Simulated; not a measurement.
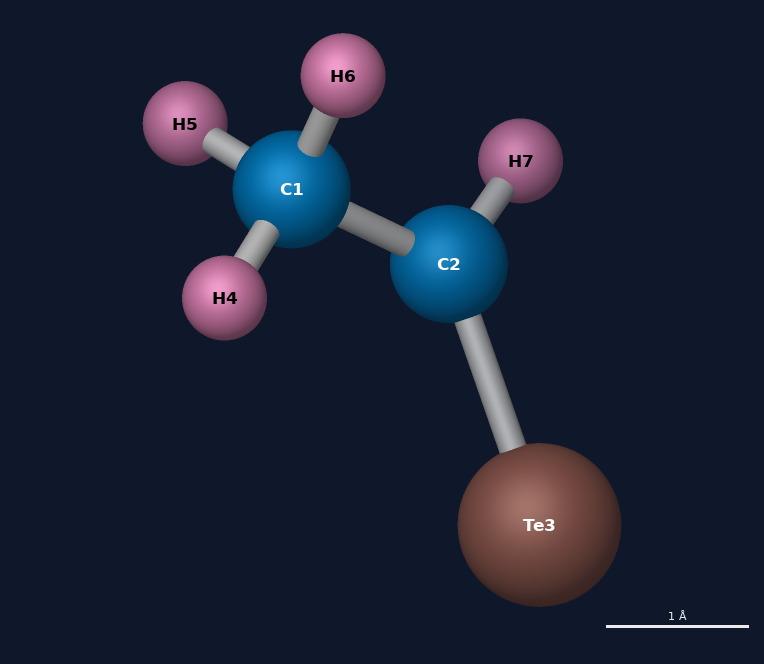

Numbered structure. The geometry was computed by an optimisation with PBE0-D4/def2-TZVP. No frequency run is at hand to confirm it as a minimum.

Which atoms are bonded, and how long are the bonds?

```
  bond  length (Å)
 C1–C2       1.477
 C1–H4       1.089
 C1–H5       1.098
 C1–H6       1.098
C2–Te3       1.955
 C2–H7       1.089
```

Timing: the PBE0-D4/def2-TZVP run behind this (7 atoms in its input) took 13 s on 2 threads of Arm Neoverse V1. The host was shared, and the program was a development build.
